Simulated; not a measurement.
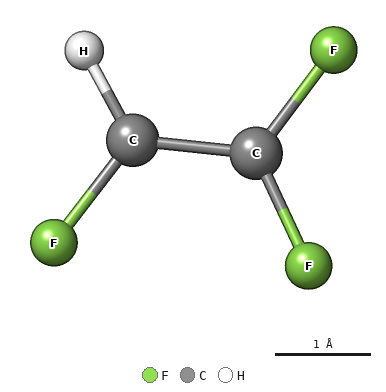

This is the input geometry for a relaxation of C$_{2}$HF$_{3}$ (coarse preliminary run). A ball-and-stick model, seen at a tilt.

The start comes from a force field.

These are results of RKS PBE-D4/def2-SVP, not measurements.

Input file:
```yaml
crystal:
  periodic: [false, false, false]
  atoms:
    - {symbol: F, position_ang: [-0.882000, -0.786400, 1.318900]}
    - {symbol: C, position_ang: [-0.353300, 0.189300, 0.530800]}
    - {symbol: C, position_ang: [0.317400, -0.119800, -0.567500]}
    - {symbol: F, position_ang: [0.574700, -1.401100, -0.919300]}
    - {symbol: F, position_ang: [0.913000, 0.849900, -1.311800]}
    - {symbol: H, position_ang: [-0.527700, 1.204100, 0.902800]}
basis:
  gaussian: {orbitals: def2-SVP}
hamiltonian: {xc: pbe, dispersion: d4}
relax: {f_tol: 0.03, max_steps: 200}
```

> What does the optimiser find from here?

The largest move after the best rigid fit is that of F4, 0.072 Å. Largest moves by element: F 0.072 Å, C 0.045 Å, H 0.025 Å. Near-neighbour distances that change, for instance: C3–F5 1.360 → 1.326 Å, C3–F4 1.353 → 1.322 Å, C2–C3 1.323 → 1.344 Å, F1–C2 1.361 → 1.341 Å. Among the angles between lasting bonds that change: F4–C3–F5 116.7° → 112.4°, C3–C2–H6 125.4° → 122.1°, C2–C3–F4 122.2° → 124.9°. After 5 geometry steps the energy has fallen by 11.6 kJ/mol. Largest force component: 1.6 eV/Å at the start, 0.0068 eV/Å at the end. The run took of the order of 7 core-seconds on a shared host.

The structure at the end:

```xyz
6

F    -0.8990   -0.7809    1.3303
C    -0.3601    0.1781    0.5634
C     0.3494   -0.1255   -0.5368
F     0.5869   -1.3520   -0.9698
F     0.8940    0.7998   -1.3144
H    -0.5292    1.2165    0.8813
```

After the run, drawn alike:

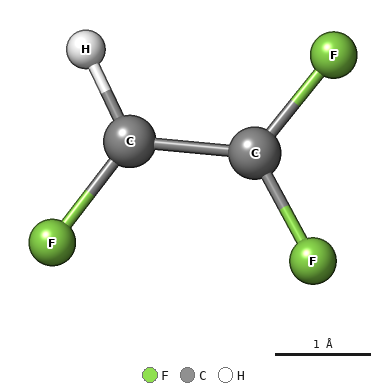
